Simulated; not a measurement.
# Band gap in an electric field: 1T-MgI₂ five layers, AA

Runs of 1T-MgI₂ five layers, AA, by PBE; each point is a run of its own. Spin–orbit coupling is left out.

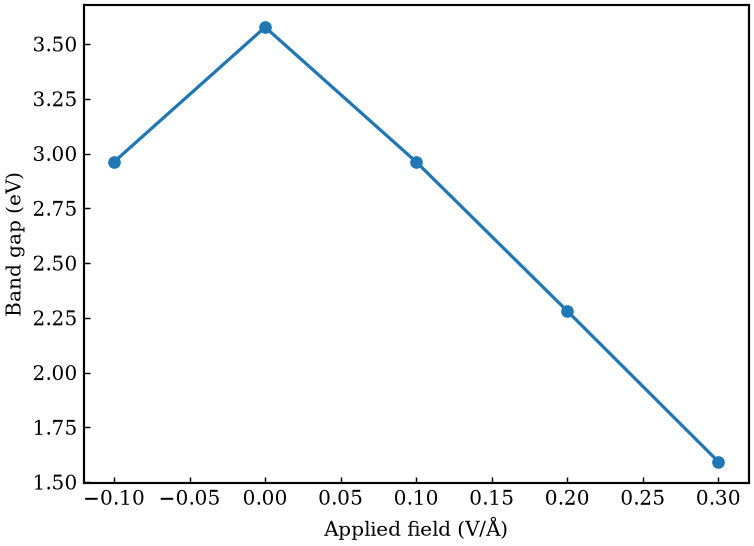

Without a field the gap is 3.58 eV; at 0.3 V/Å it is 1.59 eV.

Unless a measurement is named, the values are calculated.

Measured cost of this study's runs, whether or not they are used above (PBE-D3(BJ), MgI2, 15 atoms, k-mesh 12×12×1, cutoff 420 eV), all on 4 threads of Arm Neoverse V1, shared host:

| run | runs | wall time |
| --- | --- | --- |
| SCF, bands and DOS | 1 | 3.6 min |
| SCF and bands | 4 | 3.7 to 3.9 min each |
